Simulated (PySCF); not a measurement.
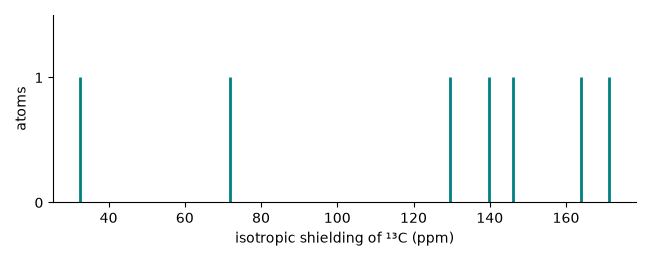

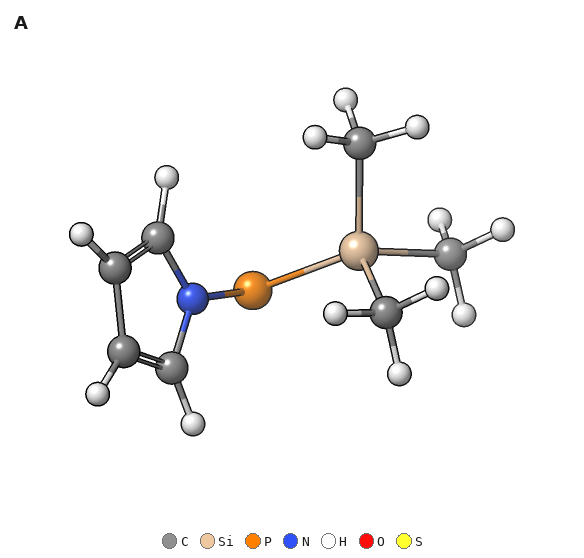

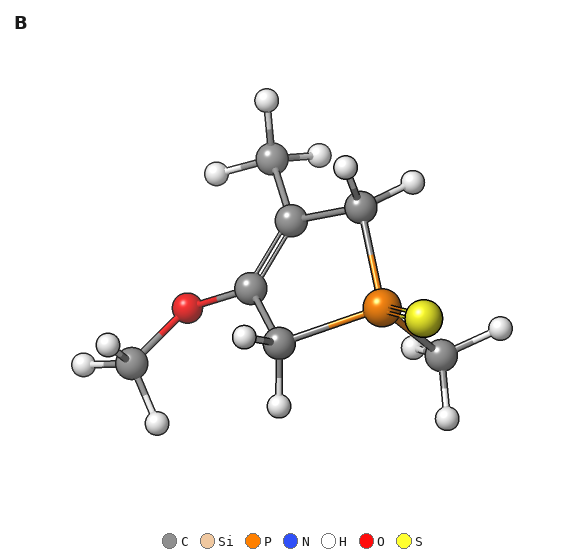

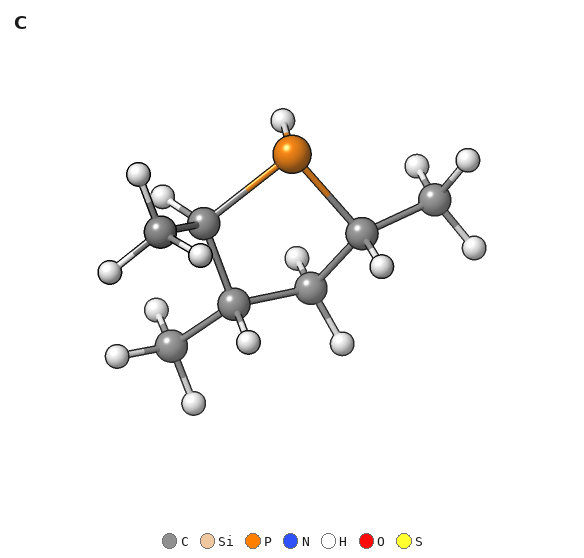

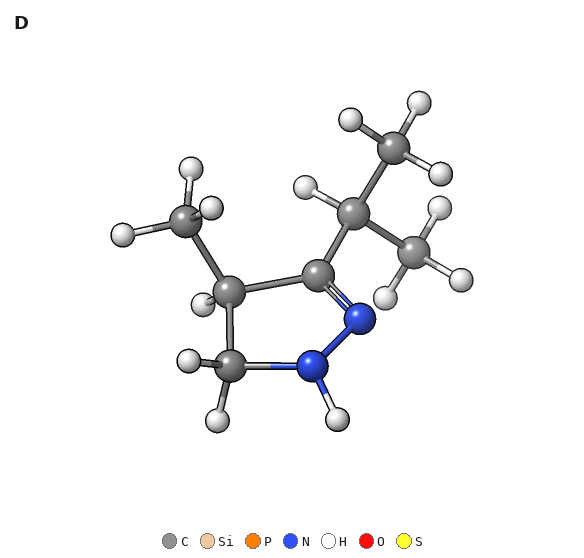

The sticks are computed shieldings of one of the molecules, for one fixed geometry (GFN2-xTB) with near-equal lines merged to their mean. Low shielding means a high chemical shift. Method: GIAO PBE0/pcSseg-1 NMR shielding, non-relativistic, gas phase (PySCF 2.14.0).

> Which molecule gives this pattern?

B, `COC1=C(C)C[P@@](C)(=S)C1`. Its 7 C atoms give lines at 32.4, 71.8, 129.6, 139.7, 146.1, 164.0, 171.3 ppm.

The geometry is semi-empirical. Around P, Si such bond lengths and angles can be off by a tenth of an ångström or more and by several degrees, and values that hang on the shape move with them.

Timing: 4 timed runs behind this (PBE0/pcSseg-1 NMR shielding; inputs of 23 atoms) took 95 s to 2.9 min of wall time each, on one thread (processor not recorded).
